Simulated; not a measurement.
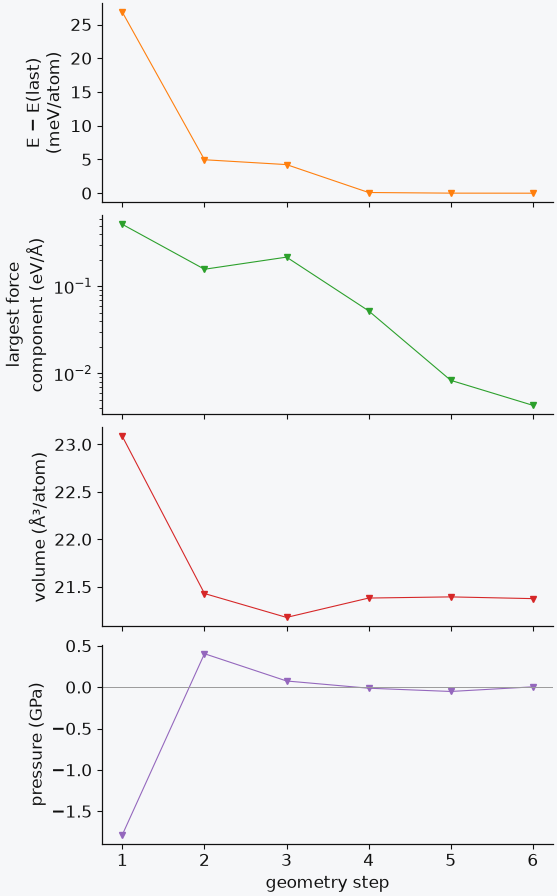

History of a geometry optimisation. Atoms and cell relax. A closing SCF on a freshly chosen basis isn't drawn.

```
crystal:
  lattice:
    - [3.6268442271, 0.0, 0.0]
    - [0.0, 3.6268442271, 0.0]
    - [0.0, 0.0, 12.2845382244]
  atoms:
    - { symbol: Si, position: [0.0, 0.5, 0.0] }
    - { symbol: Si, position: [0.5, 0.0, 0.0] }
    - { symbol: Si, position: [0.0, 0.0, 0.1443439849] }
    - { symbol: Si, position: [0.0, 0.0, 0.8556560151] }
    - { symbol: Si, position: [0.5, 0.5, 0.5] }
    - { symbol: Br, position: [0.5, 0.5, 0.7079908429] }
    - { symbol: Br, position: [0.5, 0.5, 0.2920091571] }
basis:
  ecutwfc: 420
kpoints:
  mp_grid: { grid: [10, 10, 4] }
hamiltonian:
  xc: pbesol
scf:
  occupations: { method: gaussian, width: 0.1 }
output:
  forces: true
  eigenvalues: true
  stress: true
relax:
  adjacent_minimum: "off"
  f_tol: 0.01
  max_steps: 80
  cell: { stress_tol: 0.05 }
```

Command:
```bash
dft run input.yaml --threads 1 --pin off --max-ram 2048MiB --backend cpu --events-out ev --progress --plain --runs-dir out
```

How did it end, and what did it gain?

The optimisation met its thresholds at geometry 6, counting the start as the first. The energy fell by about 27 meV/atom from the first step to the last. The largest force component goes from about 0.52 eV/Å at the start to 4 × 10⁻³ eV/Å at the end.

Was the starting cell too large or too small?

The volume shrinks from 23.1 to 21.4 Å³ per atom (−7 %), overshooting to 21.2 at step 3, as the pressure goes from −1.8 GPa to about 0 GPa. The start was expanded.

Run time: the run behind this (7 atoms in its input) took 2 min on one thread of Arm Neoverse V1, with a peak memory of 0.5 GiB. The host was shared with other jobs. The program was a development build.
